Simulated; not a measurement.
# Magnetic state of 1 ML Fe on Ir(001), 1 substrate layers from several starts

Does 1 ML Fe on Ir(001), 1 substrate layers prefer parallel or opposed moments?

Calculated with an electronic-structure code; PBE; plane-wave spin-polarised DFT, collinear, PAW, relaxation of atoms; PAW set soft_1.

**1. The starting structure**

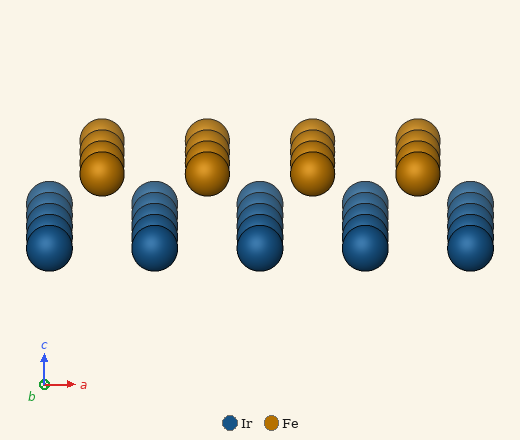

The starting structure, seen nearly edge on (iridium blue, iron orange). 4×4×1 cells are drawn. Some periodic images of atoms are drawn too.

The cell holds 2 atoms: 1 Ir and 1 Fe. Cell: a = 2.709 Å, b = 2.709 Å, c = 15.779 Å, α = 90.0°, β = 90.0°, γ = 90.0°. pseudomorphic film on a typed substrate lattice, hard-sphere layer spacings, unrelaxed, 14 A of vacuum. Vacuum lies along c.

**2. A first, coarse relaxation**

The free atoms are relaxed at fixed cell.

File input.yaml:

```yaml
crystal:
  lattice:
    - [2.709068, 0.0, 0.0]
    - [0.0, 2.709068, 0.0]
    - [0.0, 0.0, 15.7794]
  atoms:
    - { symbol: Ir, position: [0.0, 0.0, 0.443616] }
    - { symbol: Fe, position: [0.5, 0.5, 0.556384], spin: 2.8 }
magnetization:
  spin_polarized: true
kpoints:
  mp_grid: { grid: [12, 12, 1] }
hamiltonian:
  xc: pbe
  pseudopotentials: { kind: paw, paw: { folder: soft_1 } }
scf:
  occupations: { method: fermi_dirac, width: 0.05 }
  lower_state_search: "off"
relax:
  adjacent_minimum: "off"
  f_tol: 0.05
  max_steps: 40
```

Launch:

```sh
dft run input.yaml --threads 4 --pin off --max-ram 8192MiB --backend cpu --events-out ev --progress --plain --runs-dir out
```

Numbers of over 12 decimals in the logs are rounded to 6 here.

Output:

```text
Engine: dft, aarch64-unknown-linux-gnu
Pseudopotentials: kind: paw
Pseudopotential: Ir, paw, valence charge 17, recommended cutoff 420 eV (normal), soft_1/Ir.paw
Pseudopotential: Fe, paw, valence charge 16, recommended cutoff 420 eV (normal), soft_1/Fe.paw
Functional definition: PBE
  parameter kappa = 0.804
  parameter beta = 0.066725
  exchange = pbe_x(kappa = kappa, mu = beta*pi^2/3)
  correlation = pbe_c(beta = beta)
Crystal: 2 atoms, lattice volume = 115.806 Å³
Basis set: ecut = 420 eV, 2289 PW (Γ), exchange–correlation on 40×40×216 points (8 copies of the dense FFT grid, shifted against one another)
Bands: 22, of which v1, the nominal top of the filled ones, is band 17 counted from 1 (16 counted from 0)
Symmetry: 8 space group operations
Space group: P4mm (ITA 99), of the structure as read, at distance tolerance 4.9e-5 Å
Magnetic group: BNS 99.163 (UNI 823), of the structure as read, at distance tolerance 4.9e-5 Å
k-points: 28 of 144
Non-local potential: Ir, projectors of the file, l = 0: 3, l = 1: 2, l = 2: 2, l = 3: 1
Non-local potential: Fe, projectors of the file, l = 0: 3, l = 1: 2, l = 2: 3, l = 3: 1
PAW form: soft (Blöchl's): semilocal exchange-correlation on the pseudo side does not see the compensation charge
PAW one-centre angular grid: Ir, 590 points (default); XC on 64 Gauss nodes
PAW one-centre angular grid: Fe, 590 points (default); XC on 64 Gauss nodes
Initial density: superposition of atomic densities (neutral atoms: chi_scale 0, normalization atom)
Starting moments: Σ|m| = 2.8 μB on 1 of 2 sites
Initial wavefunctions: pseudopotential atomic-orbital guess
Functional: x = pbe(κ = 0.804, μ = 0.219515), c = pbe(β = 0.066725)
SCF iter   1: F=—  HF=-16415.740991 eV  |F-HF|=—  |Δ(HF+E_count)|=         —  Δρ=3.69e-2 (↑1.91e-2 ↓3.69e-2)  dr2=8.71e0  dr2_m=1.28e-1  M=2.645 μB ∫|m|=2.695 μB  β_m=0.30  ethr=3.10e-3  ⟨swp⟩=8.3  Hψ=6885  notcnv=0
preconditioner: auto → LDOS  [metal: Δε(μ)=0.006 eV  Ē_g=6.113 eV  σ=0.050 eV  W_gap=0.03  n_scr=10 (ndim 8)  ℏωp=14.2 eV  f_vac=0.636  D(μ)=3.99/eV (n_scr^D=32)]
spin=Collinear: LDOS preconditioning applied to the charge; magnetization (m = ρ↑ − ρ↓) channel mixes plain (no charge-response kernel on spin).
SCF iter   2: F=—  HF=-16415.044122 eV  |F-HF|=—  |Δ(HF+E_count)|=   6.97e-1  Δρ=1.61e-2 (↑1.44e-2 ↓1.61e-2)  dr2=2.20e0  dr2_m=4.26e-2  M=2.794 μB ∫|m|=2.873 μB  β_m=1.00  ethr=3.10e-3  ⟨swp⟩=2.4  Hψ=2431  notcnv=0  defer=5
SCF iter   3: F=—  HF=-16414.908616 eV  |F-HF|=—  |Δ(HF+E_count)|=   1.36e-1  Δρ=1.00e-2 (↑1.00e-2 ↓9.76e-3)  dr2=5.95e-2  dr2_m=8.82e-2  M=2.966 μB ∫|m|=3.118 μB  β_m=1.00  ethr=3.10e-3  ⟨swp⟩=2.6  Hψ=1953  notcnv=0  defer=5
SCF iter   4: F=—  HF=-16414.913942 eV  |F-HF|=—  |Δ(HF+E_count)|=   5.33e-3  Δρ=4.07e-3 (↑3.08e-3 ↓4.07e-3)  dr2=3.24e-2  dr2_m=1.08e-2  M=3.052 μB ∫|m|=3.219 μB  β_m=1.00  ethr=1.80e-4  ⟨swp⟩=3.2  Hψ=2520  notcnv=0  defer=6
SCF iter   5: F=—  HF=-16414.932281 eV  |F-HF|=—  |Δ(HF+E_count)|=   1.83e-2  Δρ=3.50e-3 (↑1.81e-3 ↓3.50e-3)  dr2=5.63e-2  dr2_m=3.49e-3  M=3.110 μB ∫|m|=3.277 μB  β_m=0.30  ethr=9.83e-5  ⟨swp⟩=1.6  Hψ=1370  notcnv=0  defer=7
Mixer restart at iter 5: flushing history
spin-set hold released at iteration 5 (site moments contracting): the magnetisation degrees of freedom join the quasi-Newton model from the next iteration; the mixer history was flushed
SCF iter   6: F=—  HF=-16414.956546 eV  |F-HF|=—  |Δ(HF+E_count)|=   2.43e-2  Δρ=3.82e-3 (↑1.73e-3 ↓3.82e-3)  dr2=6.14e-2  dr2_m=4.74e-3  M=3.135 μB ∫|m|=3.302 μB  β_m=0.62  ethr=9.83e-5  ⟨swp⟩=2.1  Hψ=1373  notcnv=0  defer=7
SCF iter   7: F=—  HF=-16414.981353 eV  |F-HF|=—  |Δ(HF+E_count)|=   2.48e-2  Δρ=2.82e-3 (↑1.12e-3 ↓2.82e-3)  dr2=4.43e-2  dr2_m=1.56e-3  M=3.208 μB ∫|m|=3.373 μB  β_m=0.82  ethr=9.83e-5  ⟨swp⟩=2.4  Hψ=1869  notcnv=0  defer=8
SCF iter   8: F=—  HF=-16414.981103 eV  |F-HF|=—  |Δ(HF+E_count)|=   2.50e-4  Δρ=7.67e-4 (↑6.27e-4 ↓7.67e-4)  dr2=4.27e-3  dr2_m=1.78e-4  M=3.180 μB ∫|m|=3.354 μB  β_m=0.72  ethr=9.83e-5  ⟨swp⟩=2.6  Hψ=1600  notcnv=0  defer=8
SCF iter   9: F=—  HF=-16414.980822 eV  |F-HF|=—  |Δ(HF+E_count)|=   2.81e-4  Δρ=7.50e-4 (↑7.50e-4 ↓3.06e-4)  dr2=4.82e-4  dr2_m=2.41e-4  M=3.164 μB ∫|m|=3.342 μB  β_m=0.71  ethr=1.29e-5  ⟨swp⟩=2.4  Hψ=2113  notcnv=0  defer=8
SCF iter  10: F=—  HF=-16414.980878 eV  |F-HF|=—  |Δ(HF+E_count)|=   5.63e-5  Δρ=5.61e-4 (↑2.59e-4 ↓5.61e-4)  dr2=5.84e-4  dr2_m=1.44e-4  M=3.148 μB ∫|m|=3.330 μB  β_m=0.84  ethr=1.46e-6  ⟨swp⟩=2.2  Hψ=1941  notcnv=0  defer=8
SCF iter  11: F=—  HF=-16414.980901 eV  |F-HF|=—  |Δ(HF+E_count)|=   2.25e-5  Δρ=2.06e-4 (↑2.06e-4 ↓1.19e-4)  dr2=5.00e-5  dr2_m=2.15e-5  M=3.145 μB ∫|m|=3.328 μB  β_m=0.82  ethr=1.89e-7  ⟨swp⟩=3.7  Hψ=4776  notcnv=0
SCF iter  12: F=-16414.980911 eV  HF=-16414.980912 eV  |F-HF|=1.45e-7  |Δ(HF+E_count)|=   1.07e-5  Δρ=7.10e-5 (↑7.10e-5 ↓6.14e-5)  dr2=4.48e-6  dr2_m=4.23e-6  M=3.139 μB ∫|m|=3.324 μB  ethr=1.52e-7  ⟨swp⟩=4.0  Hψ=3726  notcnv=0
SCF 1 converged in 12 iterations: F = -16414.980911 eV  dr2 = 4.48e-6
[...]
relax step   1: F+E_penalty+E_count = -16414.98091149 eV  Δ(F+E_penalty+E_count) = +0.000e0 eV  max|allowed force component| = 7.596e-1 eV/Å  Δτ_max = 0.0000 Å  (12 SCF iters, dr2 threshold 6.25e-5 eV, accepted)
[...]
relax step   2: F+E_penalty+E_count = -16415.04024731 eV  Δ(F+E_penalty+E_count) = -5.934e-2 eV  max|allowed force component| = 3.448e-1 eV/Å  Δτ_max = 0.0537 Å  (9 SCF iters, dr2 threshold 3.61e-5 eV, accepted)
[...]
relax step   4: F+E_penalty+E_count = -16415.05807472 eV  Δ(F+E_penalty+E_count) = -1.604e-3 eV  max|allowed force component| = 1.645e-2 eV/Å  Δτ_max = 0.0134 Å  (10 SCF iters, accepted)
SCF converged after 10 iterations
Magnetization: 2.8890 μB (17.9445 up, 15.0555 down)
Absolute magnetization: 3.0309 μB (∫|ρ↑−ρ↓|, with the PAW one-centre terms)
Spin contamination: 0.1633 ħ² per cell (⟨S²⟩ above its minimum at these occupations)
Per-site moments (μB) at R_I (Å): [(0.224896, 1.021194), (2.423406, 1.021194)]
Free energy (F): -16415.058075 eV
Harris-Foulkes:  -16415.058075 eV  (|F-HF|=7.25e-8)
Internal energy: -16415.018933 eV  (E = F + TS)
E sigma→0 (E₀):  -16415.038504 eV
Entropy (-TS):   -0.039141 eV (-19.571 meV/atom)
Fermi energy:    1.428418 eV
--- Per-component energies (eV) ---
  E_band       = -970.963299
  E_kinetic    = 867.067352
  E_local      = -26521.019868  (includes V_loc(G=0)·N_el)
  E_nonlocal   = 483.947483
  E_hartree    = 12601.227190
  E_xc         = -337.411928
  E_vxc        = -393.993280  (∫ρ·V_xc dr)
  E_paw        = -10649.297890  (= ΣΔE_a)
  E_vpaw       = -609.442666  (= ΣTr[D̂ρ^β])
  E_aug_tail   = -0.000596  (compensation charges beyond the density's cutoff)
  E_ewald      = 7140.469324
  E_smearing   = -0.039141  (= −TS)
  E_closure    = 0.000000  (closes the sum)
  Σ components = -16415.058075   (vs F -16415.058075, Δ=0.00e0)
--- Forces (eV/Å), atoms counted from 1 ---
  atom   1  Ir     0.00000000     0.00000000     0.01636499
  atom   2  Fe    -0.00000000     0.00000000    -0.01654001
  max |Σ_I F_I| component: 1.75e-4 eV/Å
--- Relaxed structure (4 steps of the walk, 4 accepted, 0 SCFs on fresh bases) ---
  F+E_penalty+E_count = -16415.05807472 eV   max|allowed force component| = 1.645e-2 eV/Å
  atoms:
    - { symbol: Ir, position: [0, 0.0, 0.450309] }
    - { symbol: Fe, position: [0.5, 0.5, 0.549691] }
```

Wall time 15 s (4 threads of Arm Neoverse V1, shared host); peak memory 0.5 GiB; 56 s of CPU time.

Step by step:

| step | energy less that of the first step (eV) | largest force component (eV/Å) |
| --- | --- | --- |
| 1 | 0.0000 | 0.7596 |
| 2 | -0.0593 | 0.3448 |
| 3 | -0.0756 | 0.0975 |
| 4 | -0.0772 | 0.0165 |

The run keeps the 8 symmetry operations that it works with, so distortions that break them were not tested.

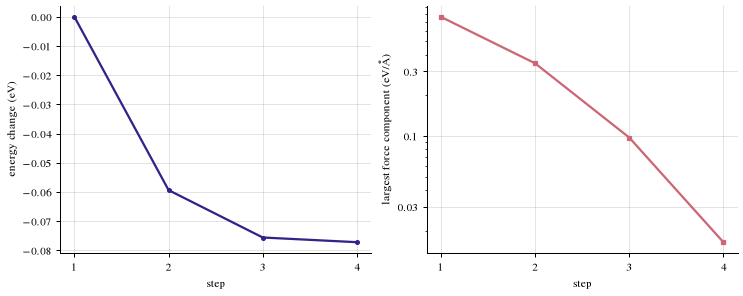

Energy and largest force along the relaxation.

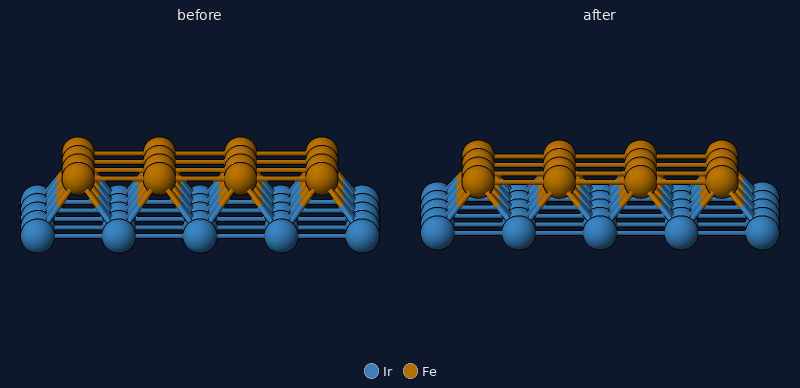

The structure before and after the relaxation, drawn at the same scale.

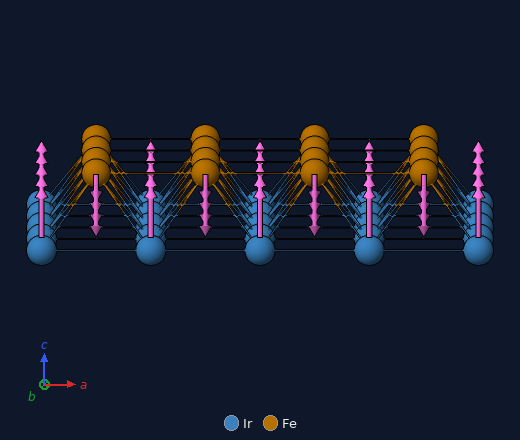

Displacements in the relaxation, exaggerated; the longest in the cell stands for 0.11 Å. 4×4×1 cells are drawn. Some periodic images of atoms are drawn too.

The atoms that moved most (Å):

| atom | dx | dy | dz | length |
| --- | --- | --- | --- | --- |
| Ir1 | 0.000 | 0.000 | 0.106 | 0.106 |
| Fe2 | 0.000 | 0.000 | -0.106 | 0.106 |

The relaxed structure:

```
Ir Fe
1.0
     2.70907    0.00000    0.00000
     0.00000    2.70907    0.00000
     0.00000    0.00000   15.77940
Ir Fe
1 1
Direct
  0.00000 0.00000 0.45031
  0.50000 0.50000 0.54969
```

The relaxation ends 39 meV an atom lower, with a largest force component of 0.016 eV/Å.

**3. Relaxing the structure**

Starting from the last geometry, the atoms are relaxed further.

input.yaml, the sections that differ from step 2:

```yaml
crystal:
  lattice:
    - [2.709068, 0.0, 0.0]
    - [0.0, 2.709068, 0.0]
    - [0.0, 0.0, 15.7794]
  atoms:
    - { symbol: Ir, position: [0.0, 0.0, 0.45030934] }
    - { symbol: Fe, position: [0.5, 0.5, 0.54969066], spin: 2.8 }
kpoints:
  mp_grid: { grid: [16, 16, 1] }
relax:
  adjacent_minimum: "off"
  f_tol: 0.01
  max_steps: 60
# magnetization, hamiltonian, scf: as in step 2
```

Output:

```text
[...]
Crystal: 2 atoms, lattice volume = 115.806 Å³
Basis set: ecut = 420 eV, 2289 PW (Γ), exchange–correlation on 40×40×216 points (8 copies of the dense FFT grid, shifted against one another)
Bands: 22, of which v1, the nominal top of the filled ones, is band 17 counted from 1 (16 counted from 0)
Symmetry: 8 space group operations
[...]
k-points: 45 of 256
[...]
Starting moments: Σ|m| = 2.8 μB on 1 of 2 sites
[...]
SCF iter   1: F=—  HF=-16416.165733 eV  |F-HF|=—  |Δ(HF+E_count)|=         —  Δρ=4.19e-2 (↑1.71e-2 ↓4.19e-2)  dr2=9.64e0  dr2_m=2.37e-1  M=2.724 μB ∫|m|=2.757 μB  β_m=0.30  ethr=3.10e-3  ⟨swp⟩=8.4  Hψ=11389  notcnv=0
[...]
SCF iter  13: F=-16415.075545 eV  HF=-16415.075546 eV  |F-HF|=9.70e-7  |Δ(HF+E_count)|=   1.33e-6  Δρ=2.45e-5 (↑2.21e-5 ↓2.45e-5)  dr2=1.79e-6  dr2_m=2.94e-7  M=3.074 μB ∫|m|=3.202 μB  ethr=7.58e-9  ⟨swp⟩=3.8  Hψ=8240  notcnv=0
SCF 1 converged in 13 iterations: F = -16415.075545 eV  dr2 = 1.79e-6
[...]
relax step   1: F+E_penalty+E_count = -16415.07554518 eV  Δ(F+E_penalty+E_count) = +0.000e0 eV  max|allowed force component| = 6.000e-2 eV/Å  Δτ_max = 0.0000 Å  (13 SCF iters, dr2 threshold 2.50e-6 eV, accepted)
[...]
relax step   2: F+E_penalty+E_count = -16415.07577861 eV  Δ(F+E_penalty+E_count) = -2.334e-4 eV  max|allowed force component| = 3.568e-2 eV/Å  Δτ_max = 0.0025 Å  (7 SCF iters, dr2 threshold 2.25e-7 eV, accepted)
[...]
relax step   3: F+E_penalty+E_count = -16415.07591789 eV  Δ(F+E_penalty+E_count) = -1.393e-4 eV  max|allowed force component| = 2.807e-3 eV/Å  Δτ_max = 0.0036 Å  (7 SCF iters, accepted)
SCF converged after 7 iterations
Magnetization: 3.0984 μB (18.0492 up, 14.9508 down)
Absolute magnetization: 3.2284 μB (∫|ρ↑−ρ↓|, with the PAW one-centre terms)
[...]
Per-site moments (μB) at R_I (Å): [(0.270073, 1.024400), (2.569453, 1.024400)]
Free energy (F): -16415.075918 eV
[...]
Internal energy: -16415.045868 eV  (E = F + TS)
E sigma→0 (E₀):  -16415.060893 eV
Entropy (-TS):   -0.030050 eV (-15.025 meV/atom)
Fermi energy:    1.419215 eV
[...]
--- Forces (eV/Å), atoms counted from 1 ---
  atom   1  Ir    -0.00000000     0.00000000    -0.00289211
  atom   2  Fe    -0.00000000     0.00000000     0.00272130
  max |Σ_I F_I| component: 1.71e-4 eV/Å
--- Relaxed structure (3 steps of the walk, 3 accepted, 0 SCFs on fresh bases) ---
  F+E_penalty+E_count = -16415.07591789 eV   max|allowed force component| = 2.807e-3 eV/Å
  atoms:
    - { symbol: Ir, position: [0, 0.0, 0.449922] }
    - { symbol: Fe, position: [0.5, 0.5, 0.550078] }
```

The job ended after 16 s (4 threads; peak memory 0.56 GiB; 60 s of CPU time).

Step by step:

| step | energy less that of the first step (eV) | largest force component (eV/Å) |
| --- | --- | --- |
| 1 | 0.0000 | 0.0600 |
| 2 | -0.0002 | 0.0357 |
| 3 | -0.0004 | 0.0028 |

The run keeps the 8 symmetry operations that it works with, so distortions that break them were not tested.

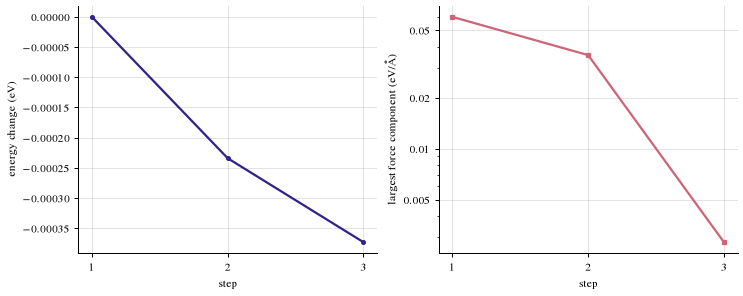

Energy and largest force along the relaxation.

Final coordinates:

```cif
data_structure
_symmetry_space_group_name_H-M 'P 1'
_symmetry_Int_Tables_number 1
_cell_length_a 2.7091
_cell_length_b 2.7091
_cell_length_c 15.7794
_cell_angle_alpha 90.000
_cell_angle_beta 90.000
_cell_angle_gamma 90.000
_cell_volume 115.81
loop_
_atom_site_label
_atom_site_type_symbol
_atom_site_fract_x
_atom_site_fract_y
_atom_site_fract_z
_atom_site_occupancy
Ir1 Ir 0.00000 0.00000 0.44992 1
Fe2 Fe 0.50000 0.50000 0.55008 1
```

First to last step the energy falls by 0.000 eV; the largest move, 0.006 Å, is that of Ir1 and 1 other atom alike.

**4. Start 1: ferro +**

The first start has every moment pointing the same way.

input.yaml, the sections that differ from step 3:

```yaml
crystal:
  lattice:
    - [2.709068, 0.0, 0.0]
    - [0.0, 2.709068, 0.0]
    - [0.0, 0.0, 15.7794]
  atoms:
    - { symbol: Ir, position: [0.0, 0.0, 0.44992152] }
    - { symbol: Fe, position: [0.5, 0.5, 0.55007848], spin: 2.8 }
scf:
  occupations: { method: fermi_dirac, width: 0.05 }
checkpoint:
  write: ground.run
  compress: false
  write_wavefunctions: false
  write_every: 100000
# magnetization, kpoints, hamiltonian: as in step 3
# relax: removed
```

Output:

```text
[...]
Crystal: 2 atoms, lattice volume = 115.806 Å³
Basis set: ecut = 420 eV, 2289 PW (Γ)
Bands: 22, of which v1, the nominal top of the filled ones, is band 17 counted from 1 (16 counted from 0)
Symmetry: 8 space group operations
[...]
k-points: 45 of 256
[...]
Starting moments: Σ|m| = 2.8 μB on 1 of 2 sites
[...]
SCF iter   1: F=—  HF=-16415.671809 eV  |F-HF|=—  |Δ(HF+E_count)|=         —  Δρ=4.20e-2 (↑2.74e-2 ↓4.20e-2)  dr2=6.29e0  dr2_m=9.88e-1  M=3.868 μB ∫|m|=3.890 μB  β_m=0.30  ethr=3.10e-3  ⟨swp⟩=8.4  Hψ=11383  notcnv=0
[...]
SCF iter  13: F=-16415.075912 eV  HF=-16415.075912 eV  |F-HF|=4.95e-10  |Δ(HF+E_count)|=   7.20e-9  Δρ=6.73e-7 (↑5.22e-7 ↓6.73e-7)  dr2=3.16e-9  dr2_m=1.43e-10  M=3.098 μB ∫|m|=3.227 μB  ethr=2.16e-10  ⟨swp⟩=1.1  Hψ=5489  notcnv=0
SCF 1 converged in 13 iterations: F = -16415.075912 eV  dr2 = 3.16e-9
[...]
SCF converged after 13 iterations
Magnetization: 3.0983 μB (18.0491 up, 14.9509 down)
Absolute magnetization: 3.2282 μB (∫|ρ↑−ρ↓|, with the PAW one-centre terms)
[...]
Per-site moments (μB) at R_I (Å): [(0.270112, 1.024400), (2.569278, 1.024400)]
Free energy (F): -16415.075912 eV
[...]
Internal energy: -16415.045862 eV  (E = F + TS)
E sigma→0 (E₀):  -16415.060887 eV
Entropy (-TS):   -0.030051 eV (-15.025 meV/atom)
Fermi energy:    1.419299 eV
[...]
```

It took 8 s on 4 threads; peak memory 0.55 GiB; 30 s of CPU time.

In the SCF lines HF is the Harris–Foulkes energy and dr2 the Hartree energy of the density residual, in eV; the loop may stop once dr2 is under the threshold and the program's other checks hold. Hψ counts applications of the Hamiltonian.

Site moment by atom:

| atom | site moment (μB) |
| --- | --- |
| Ir1 | 0.27 |
| Fe2 | 2.57 |

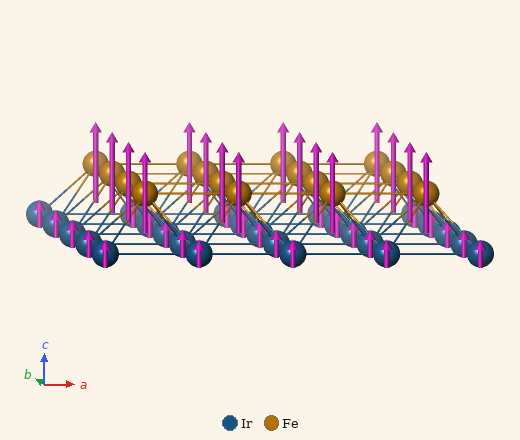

Site moment as arrows, the longest 2.57 μB. Up and down stand for the sign. Arrows give size and sign along the axis of quantisation, drawn up and down the page. Each arrow also spans its atom, so small moments look longer than they are. 4×4×1 cells are drawn. Some periodic images of atoms are drawn too.

The run ends ferromagnetic, with moments up to 2.57 μB.

(Part 1 of 2 ends here.)

[Logs and program files are shortened in this print: banners, set-up blocks, solver, clock and traceback lines can be left out without a mark of their own.]

[Logs are printed without paths, hosts, clocks, repeated set-up lines and the standing remarks that a program may print on its own settings, such as how far it seeks lower states.]

[Hosts, paths, dates, database ids (printed as entryN), source tags and the programs' standing remarks are cut or masked in the printed files.]

[Where a cell is said to come from a database of computed structures, the database is the Materials Project.]
